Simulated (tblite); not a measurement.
Frequency calculation, with input and output: SiNH3ClOF

- system: SiNH3ClOF, SMILES N[Si](O)(F)Cl
- method: GFN2-xTB, R-SCC (tblite 0.8.0)

The geometry was optimised with GFN2-xTB.

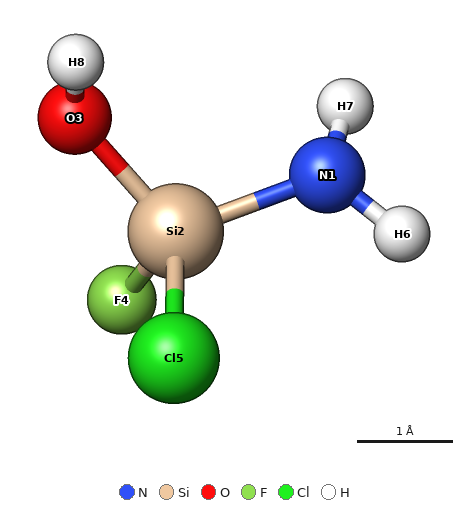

Figure 1. The structure (ball-and-stick view, seen at a tilt; atoms are numbered from 1 in the order of the input).

### Input file (xtb_job.py)
```python
import json
import numpy as np
from tblite.interface import Calculator
from tblite.interface import symbols_to_numbers
from ase.data import atomic_masses

symbols = list(map(str, np.loadtxt("start.xyz", skiprows=2, usecols=0, dtype=str, ndmin=1)))
numbers = np.array(symbols_to_numbers(symbols))
positions = np.loadtxt("start.xyz", skiprows=2, usecols=(1, 2, 3), ndmin=2) / 0.529177210903

calculator = Calculator("GFN2-xTB", numbers, positions, charge=0, uhf=0)
calculator.set("verbosity", 0)
calculator.set("accuracy", 0.01)
sp = calculator.singlepoint()
h = 0.005  # bohr
n = positions.size
H, D = np.zeros((n, n)), np.zeros((n, 3))
for a in range(n):
    g, d = [], []
    for sign in (1, -1):
        x = positions.ravel().copy()
        x[a] += sign * h
        calculator.update(x.reshape(-1, 3))
        y = calculator.singlepoint()
        g.append(y.get('gradient').ravel())
        d.append(y.get('dipole'))
    H[a], D[a] = (g[0] - g[1]) / (2 * h), (d[0] - d[1]) / (2 * h)
mass = np.repeat(atomic_masses[numbers], 3)
H = (H + H.T) / 2 / np.sqrt(np.outer(mass, mass))
# project out translations and rotations
com = positions - atomic_masses[numbers] @ positions / atomic_masses[numbers].sum()
T = [np.tile(v, len(numbers)) for v in np.eye(3)] + [np.cross(com, v).ravel() for v in np.eye(3)]
U, sv, _ = np.linalg.svd((np.array(T) * np.sqrt(mass)).T)
Q = U[:, (sv > 1e-3 * sv.max()).sum():]
w, V = np.linalg.eigh(Q.T @ H @ Q)
freq = np.sign(w) * np.sqrt(np.abs(w)) * 5140.487
inten = (((Q @ V).T / np.sqrt(mass)) @ D) ** 2
inten = inten.sum(axis=1) * 974.88
print(f"E = {sp.get('energy'):.8f} Eh, max gradient {np.abs(sp.get('gradient')).max():.2e} Eh/bohr")
print("mode   frequency/cm^-1   IR/(km/mol)")
for i, (v, s) in enumerate(zip(freq, inten), 1):
    print(f"{i:4d} {v:14.2f} {s:14.3f}")
zpe = freq[freq > 0].sum() / 2 / 219474.63
print(f"imaginary modes: {(freq < -10).sum()}, zero-point energy {zpe:.6f} Eh = {zpe * 627.5095:.4f} kcal/mol")
out = {k: np.asarray(sp.get(k)).tolist() for k in ("energy", "gradient", "charges", "dipole", "orbital-energies", "orbital-occupations")}
out.update(symbols=symbols, positions=(positions * 0.529177210903).tolist(), frequencies=freq.tolist(), intensities=inten.tolist(), zpe=zpe)
json.dump(out, open("results.json", "w"))
```

### File start.xyz
```
8
start geometry
N     -0.741555     0.785468     0.630529
Si     0.259561    -0.094145    -0.440173
O      0.425234    -1.626675     0.027968
F     -0.368052    -0.292265    -1.904543
Cl     1.985338     0.893012    -0.635425
H     -0.775627     1.789571     0.587633
H     -1.638256     0.409069     0.888906
H      0.853346    -1.864044     0.845106
```

Command:
```bash
python xtb_job.py
```

### Output
```
E = -19.69505296 Eh, max gradient 2.34e-05 Eh/bohr
mode   frequency/cm^-1   IR/(km/mol)
   1         156.39         15.429
   2         165.77          4.867
   3         191.69         19.516
   4         239.08         48.283
   5         258.14         68.673
   6         266.59         52.899
   7         280.27         38.982
   8         486.10        193.913
   9         506.39         57.298
  10         777.72        132.369
  11         800.33         65.168
  12         832.09        431.099
  13         920.77        211.834
  14         986.81        234.377
  15        1503.87         94.218
  16        3493.37         10.034
  17        3529.41          4.450
  18        3685.84         52.385
imaginary modes: 0, zero-point energy 0.043469 Eh = 27.2771 kcal/mol
```

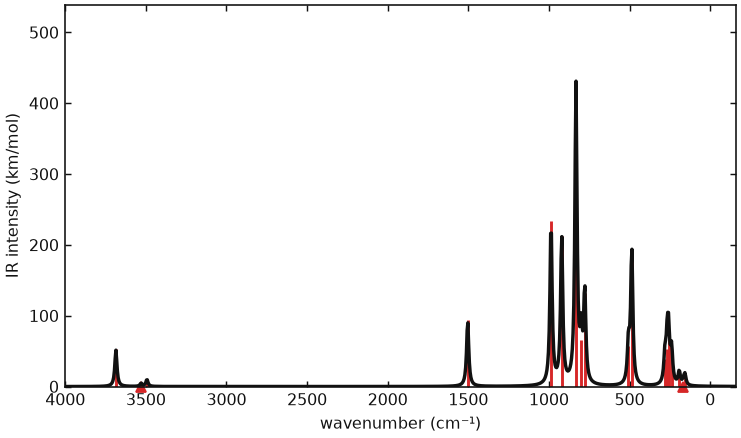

Figure 2. Harmonic infrared spectrum, unscaled: sticks (degenerate modes added up, dark ones marked on the axis) with a Lorentzian envelope of 16 cm⁻¹ full width, scaled to the tallest stick. 18 modes from 156 to 3686 cm⁻¹, none imaginary. The strongest line is at 832 cm⁻¹ (431 km/mol).

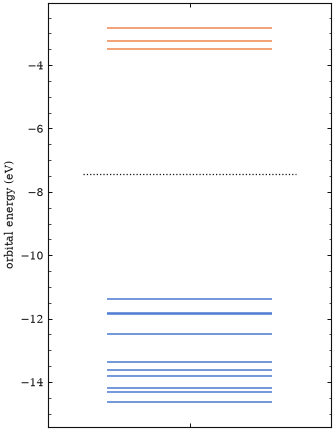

Figure 3. Orbital energies near the frontier; the dotted line parts filled from empty levels, and levels within 0.02 eV of each other stand side by side. Highest filled −11.37 eV, lowest empty −3.49 eV, 7.88 eV apart.

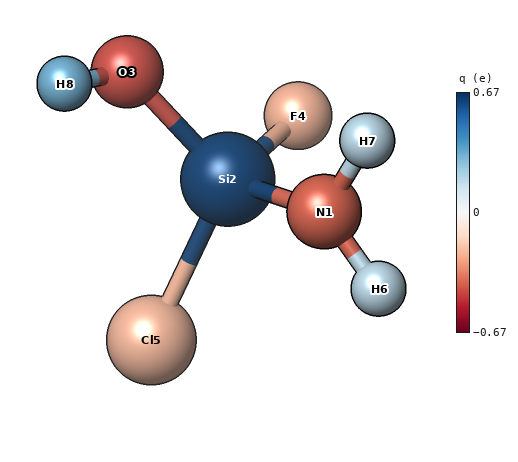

Figure 4. Mulliken charges, as the colour of each atom (ball-and-stick view, seen at a tilt; atoms are numbered from 1 in the order of the input). By element: N −0.39, Si +0.64, O −0.44, F −0.25, Cl −0.23 and H +0.17 to +0.32 e.

### Summary

- outcome: converged
- total energy: −19.695053 hartree
- basis functions: 33
- largest force: 0.001 eV/Å
- HOMO: −11.37 eV
- LUMO: −3.49 eV
- zero-point energy: 0.043469 hartree
- dipole moment: 3.36 D
- wavenumbers, lowest and highest: 156 and 3686 cm⁻¹
- hardware: 1 thread of Intel Xeon @ 2.50GHz (Skylake/Cascade Lake), 189 GiB of memory available, shared host
- wall time: 1.3 s
- peak memory: 0.067 GiB
